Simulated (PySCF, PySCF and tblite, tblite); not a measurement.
# C4H7N: telling isomers apart by computed NMR

Can the signals of one isomer of C4H7N be assigned among several candidates?

Programs: PySCF 2.14.0 with density-fitted response routines of our own, and tblite 0.8.0. All values are computed, except where a source is named. Atoms count from 0 throughout.

### Step 1. The starting structure

12 atoms, charge 0, multiplicity 1; geometry from: MMFF94s geometry. This is the first candidate.

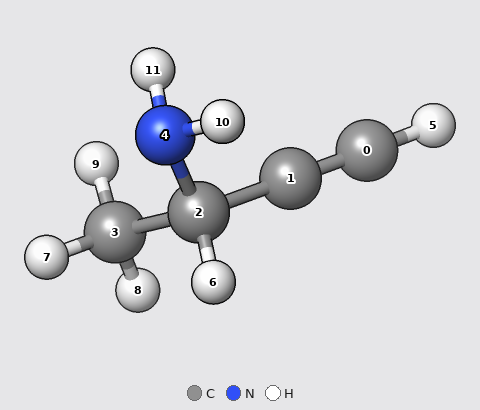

The starting geometry (carbon grey, nitrogen blue, hydrogen white), atoms numbered.

### Step 2. GFN2-xTB relaxation, isomer A, conformer 1

Job settings and geometry (Å):

```
{"job": {"xc": "GFN2-xTB", "basis": "xTB", "kind": "relax"}, "charge": 0, "multiplicity": 1}
C      1.170900     1.963100     0.585200
C      0.758900     0.891700     0.229000
C      0.288200    -0.439900    -0.179000
C     -0.961900    -0.300800    -1.068900
N     -0.036700    -1.237900     1.005200
H      1.510800     2.922600     0.890400
H      1.063300    -0.945800    -0.755100
H     -1.314900    -1.288500    -1.374000
H     -0.735000     0.269600    -1.961900
H     -1.784900     0.198000    -0.532800
H      0.789700    -1.280700     1.588400
H     -0.747200    -0.752100     1.547400
```

Command:

```
$ OMP_NUM_THREADS=1 python ens_run.py task.json out
```

The driver reads the study from task.json and runs its stages one after another.

What it wrote:

```text
step      E/eV     max force
  0    -407.21139    0.900
  1    -407.22814    0.446
  2    -407.23060    1.187
  3    -407.23920    0.326
  4    -407.24292    0.306
  5    -407.24624    0.158
  6    -407.24716    0.152
  7    -407.24824    0.103
  8    -407.24858    0.061
  9    -407.24876    0.025
 10    -407.24876    0.025
 11    -407.24883    0.027
 12    -407.24899    0.114
 13    -407.24899    0.155
 14    -407.24913    0.035
 15    -407.24921    0.028
 16    -407.24936    0.070
 17    -407.24944    0.058
 18    -407.24951    0.021
 19    -407.24958    0.046
 20    -407.24969    0.070
 21    -407.24977    0.056
 22    -407.24981    0.022
 23    -407.24983    0.018
 24    -407.24986    0.039
 25    -407.24990    0.046
 26    -407.24994    0.034
 27    -407.24997    0.016
 28    -407.24999    0.030
 29    -407.25003    0.050
 30    -407.25008    0.050
 31    -407.25013    0.028
 32    -407.25017    0.017
 33    -407.25021    0.041
 34    -407.25027    0.055
 35    -407.25032    0.042
 36    -407.25035    0.015
 37    -407.25037    0.017
 38    -407.25038    0.024
 39    -407.25039    0.017
 40    -407.25039    0.006
 41    -407.25039    0.007
 42    -407.25040    0.014
 43    -407.25040    0.019
 44    -407.25041    0.015
 45    -407.25041    0.006
 46    -407.25042    0.008
 47    -407.25043    0.018
 48    -407.25044    0.024
 49    -407.25045    0.019
 50    -407.25045    0.007
 51    -407.25046    0.006
 52    -407.25046    0.010
 53    -407.25046    0.007
 54    -407.25046    0.004
```

Relaxing gained 0.039 eV and moved the atoms by 0.04 Å on average (rms).

GFN2-xTB relaxation, isomer A, conformer 2:

Job settings and geometry (Å):

```
{"job": {"xc": "GFN2-xTB", "basis": "xTB", "kind": "relax"}, "charge": 0, "multiplicity": 1}
C      2.408800    -0.616000    -0.012900
C      1.236400    -0.445000    -0.293000
C     -0.168000    -0.256900    -0.612500
C     -0.614900     1.182100    -0.308800
N     -0.984400    -1.211300     0.143900
H      3.421500    -0.768000     0.225800
H     -0.325800    -0.437700    -1.688800
H     -0.013600     1.902900    -0.865700
H     -0.484100     1.409400     0.764100
H     -1.671300     1.329600    -0.555900
H     -1.973000    -1.024200    -0.028500
H     -0.830400    -1.065700     1.134100
```

What it wrote:

```text
step      E/eV     max force
  0    -407.14975    2.184
  1    -407.04696    6.267
  2    -407.18233    0.345
  3    -407.18592    0.191
  4    -407.19413    0.241
  5    -407.19565    0.119
  6    -407.19712    0.098
  7    -407.19814    0.117
  8    -407.19969    0.124
  9    -407.20091    0.089
 10    -407.20201    0.102
 11    -407.20295    0.109
 12    -407.20381    0.087
 13    -407.20442    0.078
 14    -407.20480    0.056
 15    -407.20507    0.058
 16    -407.20530    0.046
 17    -407.20547    0.042
 18    -407.20557    0.029
 19    -407.20557    0.029
 20    -407.20561    0.022
 21    -407.20567    0.057
 22    -407.20566    0.092
 23    -407.20571    0.015
 24    -407.20573    0.012
 25    -407.20579    0.045
 26    -407.20583    0.039
 27    -407.20587    0.023
 28    -407.20591    0.026
 29    -407.20598    0.053
 30    -407.20604    0.052
 31    -407.20608    0.023
 32    -407.20610    0.014
 33    -407.20612    0.028
 34    -407.20614    0.037
 35    -407.20616    0.025
 36    -407.20617    0.008
 37    -407.20618    0.015
 38    -407.20618    0.023
 39    -407.20619    0.020
 40    -407.20620    0.008
 41    -407.20620    0.006
 42    -407.20620    0.014
 43    -407.20621    0.020
 44    -407.20621    0.016
 45    -407.20622    0.008
 46    -407.20622    0.008
 47    -407.20623    0.012
 48    -407.20623    0.009
 49    -407.20623    0.003
```

Hardware: 1 thread of Intel Xeon Platinum 8488C, shared host.

Relaxing gained 0.056 eV and moved the atoms by 0.05 Å on average (rms).

**GFN2-xTB relaxation, isomer A, conformer 3**

Job settings and geometry (Å):

```
{"job": {"xc": "GFN2-xTB", "basis": "xTB", "kind": "relax"}, "charge": 0, "multiplicity": 1}
C      2.457100    -0.061100    -0.227000
C      1.247800    -0.166300    -0.208900
C     -0.200400    -0.317400    -0.162300
C     -0.894400     1.038600    -0.393800
N     -0.612200    -0.865600     1.131800
H      3.503800     0.044200    -0.243800
H     -0.522600    -1.001600    -0.960400
H     -0.604100     1.462800    -1.350000
H     -0.611700     1.755800     0.388000
H     -1.988500     0.924000    -0.370300
H     -0.157500    -1.767000     1.251300
H     -1.616100    -1.047000     1.119500
```

What it wrote:

```text
step      E/eV     max force
  0    -407.10750    1.795
  1    -407.04524    4.971
  2    -407.13330    0.323
  3    -407.13755    0.291
  4    -407.15196    0.194
  5    -407.15394    0.133
  6    -407.15569    0.071
  7    -407.15642    0.079
  8    -407.15754    0.078
  9    -407.15798    0.054
 10    -407.15817    0.037
 11    -407.15817    0.037
 12    -407.15823    0.034
 13    -407.15859    0.033
 14    -407.15864    0.070
 15    -407.15880    0.037
 16    -407.15895    0.039
 17    -407.15908    0.035
 18    -407.15916    0.027
 19    -407.15925    0.019
 20    -407.15930    0.020
 21    -407.15934    0.019
 22    -407.15938    0.020
 23    -407.15943    0.015
 24    -407.15946    0.014
 25    -407.15948    0.015
 26    -407.15950    0.015
 27    -407.15953    0.016
 28    -407.15956    0.015
 29    -407.15959    0.021
 30    -407.15964    0.025
 31    -407.15969    0.019
 32    -407.15973    0.016
 33    -407.15976    0.018
 34    -407.15979    0.018
 35    -407.15982    0.015
 36    -407.15985    0.013
 37    -407.15986    0.007
 38    -407.15987    0.006
 39    -407.15987    0.008
 40    -407.15988    0.011
 41    -407.15989    0.011
 42    -407.15990    0.009
 43    -407.15991    0.009
 44    -407.15992    0.009
 45    -407.15993    0.012
 46    -407.15995    0.011
 47    -407.15996    0.006
 48    -407.15996    0.007
 49    -407.15997    0.006
 50    -407.15997    0.005
 51    -407.15997    0.003
```

Hardware: 1 thread of Intel Xeon Platinum 8488C, shared host.

Gain 0.052 eV; displacement 0.05 Å root mean square.

### Step 3. Shieldings, isomer A, conformer 1: PBE0/pcSseg-1 in chloroform

Job settings and geometry (Å):

```
{"job": {"xc": "PBE0", "basis": "pcSseg-1", "solvent": "chloroform", "kind": "nmr", "pop": true}, "charge": 0, "multiplicity": 1}
C      1.147312     1.975703     0.582548
C      0.776661     0.910201     0.181250
C      0.283693    -0.417276    -0.179453
C     -0.960543    -0.292935    -1.060824
N     -0.031678    -1.234929     0.988907
H      1.485636     2.919400     0.893038
H      1.072223    -0.943080    -0.735690
H     -1.330202    -1.285227    -1.304446
H     -0.722545     0.239512    -1.978198
H     -1.740758     0.252438    -0.533212
H      0.783828    -1.334284     1.584085
H     -0.762426    -0.790209     1.535967
```

What it wrote:

```text
coarse grid: 9752 points
cycle   1  E = -210.9603423970  dE =  5.169e-01  |g| = 4.410e-01  |ddm| = 3.064e+00
cycle   2  E = -210.9638883421  dE = -3.546e-03  |g| = 4.401e-01  |ddm| = 7.950e-01
cycle   3  E = -211.0070755840  dE = -4.319e-02  |g| = 5.881e-02  |ddm| = 3.474e-01
cycle   4  E = -211.0076317629  dE = -5.562e-04  |g| = 2.897e-02  |ddm| = 6.716e-02
cycle   5  E = -211.0078039728  dE = -1.722e-04  |g| = 1.134e-02  |ddm| = 2.628e-02
cycle   6  E = -211.0078330576  dE = -2.908e-05  |g| = 2.812e-03  |ddm| = 9.146e-03
cycle   7  E = -211.0078349116  dE = -1.854e-06  |g| = 4.989e-04  |ddm| = 2.408e-03
final grid: 93432 points
cycle   8  E = -211.0365831042  dE = -2.664e-05  |g| = 6.884e-03  |ddm| = 3.227e-02
cycle   9  E = -211.0365801921  dE =  2.912e-06  |g| = 7.838e-03  |ddm| = 1.172e-02
cycle  10  E = -211.0365944281  dE = -1.424e-05  |g| = 1.197e-03  |ddm| = 6.183e-03
cycle  11  E = -211.0365947546  dE = -3.265e-07  |g| = 3.259e-04  |ddm| = 9.641e-04
cycle  12  E = -211.0365947778  dE = -2.325e-08  |g| = 1.073e-04  |ddm| = 2.901e-04
cycle  13  E = -211.0365947805  dE = -2.638e-09  |g| = 2.145e-05  |ddm| = 1.080e-04
cycle  14  E = -211.0365947806  dE = -9.118e-11  |g| = 6.694e-06  |ddm| = 2.249e-05
converged SCF energy = -211.0365947806

GIAO shielding tensors (ppm)
atom      isotropic    diamagn.    paramagn.     s11        s22        s33       span
  0 C      110.195     256.764    -146.569     43.804     50.631    236.151    192.347
  1 C       91.113     266.807    -175.695    -18.114    -10.154    301.606    319.720
  2 C      145.546     238.411     -92.865    128.650    146.347    161.642     32.992
  3 C      161.390     246.451     -85.061    142.052    154.993    187.125     45.073
  4 N      207.085     316.186    -109.102    177.292    199.878    244.085     66.793
  5 H       29.631      33.799      -4.168     24.809     24.886     39.198     14.389
  6 H       28.058      27.866       0.193     24.604     26.239     33.332      8.728
  7 H       30.254      28.811       1.443     26.333     27.650     36.779     10.446
  8 H       30.223      28.645       1.578     26.211     28.009     36.447     10.237
  9 H       30.469      29.553       0.916     27.457     29.021     34.930      7.473
 10 H       30.182      30.620      -0.438     23.812     27.228     39.506     15.694
 11 H       30.669      31.507      -0.839     25.271     28.994     37.740     12.469
```

Run time: 22 s. Hardware: 1 thread of Intel Xeon Platinum 8488C, shared host.

Key values: HOMO -7.10 eV, LUMO 1.12 eV; dipole 0.76 D.

Orbitals, density, ELF and potential are computed afterwards from the orbital file.

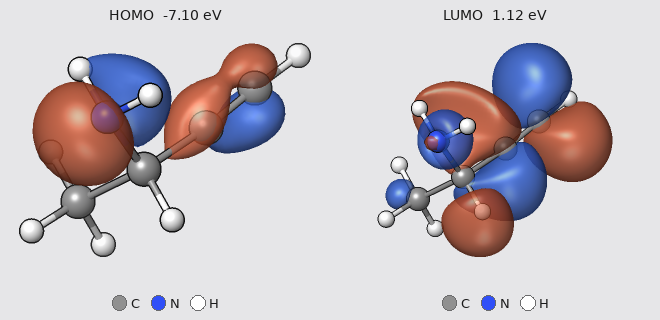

PBE0/pcSseg-1 orbitals near the gap, drawn at the value that encloses 70 % of each; the two colours are the two signs.

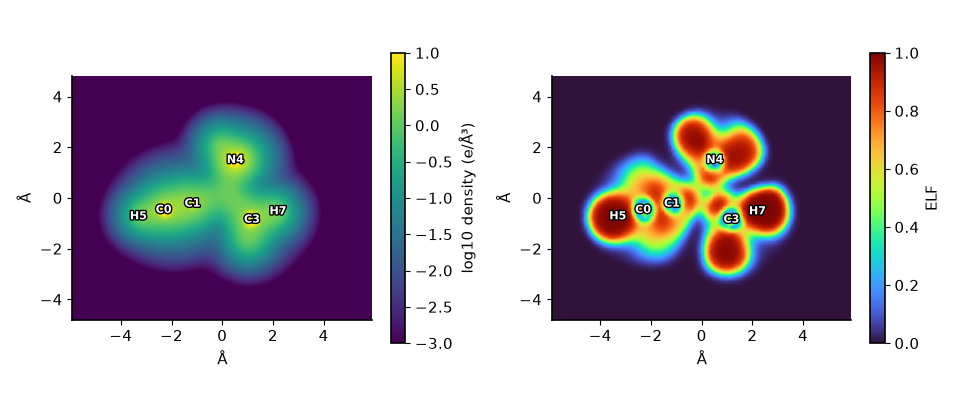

Density (left) and ELF (right) in a plane through or near 6 of the atoms.

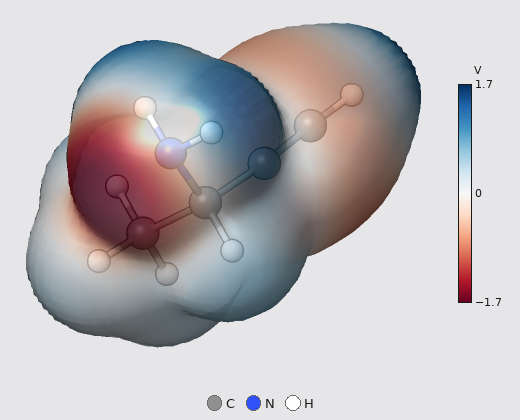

The potential that a unit positive charge feels on the 0.002 e/bohr³ surface, from -1.70 V near N4 to 1.45 V near H5.

### Step 4. Shieldings, isomer A, conformer 2: PBE0/pcSseg-1 in chloroform

Job settings and geometry (Å):

```
{"job": {"xc": "PBE0", "basis": "pcSseg-1", "solvent": "chloroform", "kind": "nmr", "pop": false}, "charge": 0, "multiplicity": 1}
C      2.362442    -0.587410    -0.003600
C      1.212089    -0.446523    -0.300321
C     -0.199207    -0.249529    -0.599812
C     -0.583771     1.211852    -0.303188
N     -0.981521    -1.232400     0.139906
H      3.376479    -0.720808     0.229811
H     -0.357502    -0.452736    -1.668358
H      0.031628     1.891007    -0.888069
H     -0.434053     1.432234     0.752953
H     -1.629999     1.382840    -0.553375
H     -1.970769    -1.101134    -0.041261
H     -0.824616    -1.128078     1.137090
```

What it wrote:

```text
coarse grid: 9752 points
cycle   1  E = -210.9573036609  dE =  5.189e-01  |g| = 4.434e-01  |ddm| = 3.098e+00
cycle   2  E = -210.9609622118  dE = -3.659e-03  |g| = 4.413e-01  |ddm| = 8.080e-01
cycle   3  E = -211.0045118937  dE = -4.355e-02  |g| = 5.316e-02  |ddm| = 3.549e-01
cycle   4  E = -211.0049654889  dE = -4.536e-04  |g| = 2.431e-02  |ddm| = 5.258e-02
cycle   5  E = -211.0050821342  dE = -1.166e-04  |g| = 9.936e-03  |ddm| = 2.216e-02
cycle   6  E = -211.0051037469  dE = -2.161e-05  |g| = 3.055e-03  |ddm| = 8.358e-03
cycle   7  E = -211.0051059398  dE = -2.193e-06  |g| = 5.083e-04  |ddm| = 2.372e-03
final grid: 93432 points
cycle   8  E = -211.0342040776  dE = -2.805e-05  |g| = 6.766e-03  |ddm| = 3.621e-02
cycle   9  E = -211.0342016560  dE =  2.422e-06  |g| = 7.588e-03  |ddm| = 1.163e-02
cycle  10  E = -211.0342150104  dE = -1.335e-05  |g| = 1.081e-03  |ddm| = 6.062e-03
cycle  11  E = -211.0342152679  dE = -2.576e-07  |g| = 3.307e-04  |ddm| = 8.945e-04
cycle  12  E = -211.0342152926  dE = -2.469e-08  |g| = 9.828e-05  |ddm| = 2.688e-04
cycle  13  E = -211.0342152949  dE = -2.222e-09  |g| = 1.932e-05  |ddm| = 9.360e-05
cycle  14  E = -211.0342152949  dE = -6.975e-11  |g| = 6.714e-06  |ddm| = 1.846e-05
converged SCF energy = -211.0342152949

GIAO shielding tensors (ppm)
atom      isotropic    diamagn.    paramagn.     s11        s22        s33       span
  0 C      110.272     256.566    -146.294     39.507     46.887    244.423    204.916
  1 C       93.288     263.028    -169.741    -12.746     -6.797    299.407    312.153
  2 C      144.143     241.066     -96.923    126.875    143.575    161.977     35.102
  3 C      155.395     248.210     -92.815    133.337    147.175    185.673     52.335
  4 N      215.333     315.843    -100.510    177.761    220.080    248.159     70.398
  5 H       29.778      33.641      -3.863     24.713     24.805     39.816     15.104
  6 H       27.849      27.550       0.299     24.928     25.734     32.884      7.956
  7 H       30.190      29.364       0.826     26.070     28.021     36.479     10.410
  8 H       30.394      30.174       0.220     27.890     28.969     34.323      6.433
  9 H       30.361      29.938       0.423     26.840     27.928     36.316      9.477
 10 H       30.745      30.923      -0.178     24.100     27.334     40.801     16.702
 11 H       30.798      31.605      -0.807     25.237     28.829     38.329     13.092
```

Run time: 14 s. Hardware: 1 thread of Intel Xeon Platinum 8488C, shared host.

In short: HOMO -7.00 eV, LUMO 0.97 eV; dipole 2.04 D.

### Step 5. Shieldings, isomer A, conformer 3: PBE0/pcSseg-1 in chloroform

Job settings and geometry (Å):

```
{"job": {"xc": "PBE0", "basis": "pcSseg-1", "solvent": "chloroform", "kind": "nmr", "pop": false}, "charge": 0, "multiplicity": 1}
C      2.421389    -0.067695    -0.232721
C      1.229671    -0.170338    -0.213411
C     -0.218301    -0.322805    -0.181619
C     -0.891437     1.036616    -0.388972
N     -0.612061    -0.856771     1.119395
H      3.464982     0.036092    -0.255316
H     -0.498525    -0.992253    -1.022150
H     -0.562657     1.482177    -1.324465
H     -0.629495     1.697360     0.432893
H     -1.972908     0.919415    -0.413595
H     -0.120520    -1.720874     1.318179
H     -1.608940    -1.041610     1.135755
```

What it wrote:

```text
coarse grid: 9752 points
cycle   1  E = -210.9568943773  dE =  5.223e-01  |g| = 4.463e-01  |ddm| = 3.116e+00
cycle   2  E = -210.9581920281  dE = -1.298e-03  |g| = 4.550e-01  |ddm| = 8.276e-01
cycle   3  E = -211.0046517129  dE = -4.646e-02  |g| = 5.359e-02  |ddm| = 3.798e-01
cycle   4  E = -211.0051289697  dE = -4.773e-04  |g| = 2.340e-02  |ddm| = 5.437e-02
cycle   5  E = -211.0052374208  dE = -1.085e-04  |g| = 9.284e-03  |ddm| = 2.182e-02
cycle   6  E = -211.0052560650  dE = -1.864e-05  |g| = 3.031e-03  |ddm| = 7.946e-03
cycle   7  E = -211.0052582412  dE = -2.176e-06  |g| = 5.175e-04  |ddm| = 2.297e-03
final grid: 93432 points
cycle   8  E = -211.0339947428  dE = -2.814e-05  |g| = 6.925e-03  |ddm| = 3.407e-02
cycle   9  E = -211.0339918540  dE =  2.889e-06  |g| = 7.892e-03  |ddm| = 1.197e-02
cycle  10  E = -211.0340062387  dE = -1.438e-05  |g| = 1.167e-03  |ddm| = 6.450e-03
cycle  11  E = -211.0340065393  dE = -3.006e-07  |g| = 3.527e-04  |ddm| = 9.715e-04
cycle  12  E = -211.0340065671  dE = -2.781e-08  |g| = 1.057e-04  |ddm| = 2.988e-04
cycle  13  E = -211.0340065697  dE = -2.535e-09  |g| = 2.081e-05  |ddm| = 9.698e-05
cycle  14  E = -211.0340065697  dE = -8.566e-11  |g| = 6.816e-06  |ddm| = 2.396e-05
converged SCF energy = -211.0340065697

GIAO shielding tensors (ppm)
atom      isotropic    diamagn.    paramagn.     s11        s22        s33       span
  0 C      110.441     256.415    -145.974     41.828     44.432    245.064    203.236
  1 C       92.848     263.302    -170.454    -14.524     -6.258    299.328    313.852
  2 C      145.086     238.951     -93.865    135.615    137.834    161.809     26.194
  3 C      160.728     246.388     -85.660    143.433    152.408    186.342     42.909
  4 N      218.780     314.294     -95.514    170.065    234.209    252.066     82.002
  5 H       29.800      33.708      -3.908     24.693     24.838     39.870     15.177
  6 H       27.334      28.111      -0.777     23.584     25.597     32.822      9.238
  7 H       30.305      28.745       1.561     26.221     28.289     36.405     10.184
  8 H       30.290      28.948       1.341     27.444     28.546     34.879      7.435
  9 H       30.417      29.254       1.163     26.346     28.107     36.799     10.453
 10 H       30.454      30.404       0.051     23.413     27.940     40.011     16.598
 11 H       30.795      30.576       0.219     23.577     27.975     40.832     17.254
```

Run time: 11 s. Hardware: 1 thread of Intel Xeon Platinum 8488C, shared host.

In short: HOMO -7.02 eV, LUMO 1.01 eV; dipole 1.86 D.

(Part 1 of 4 ends here.)
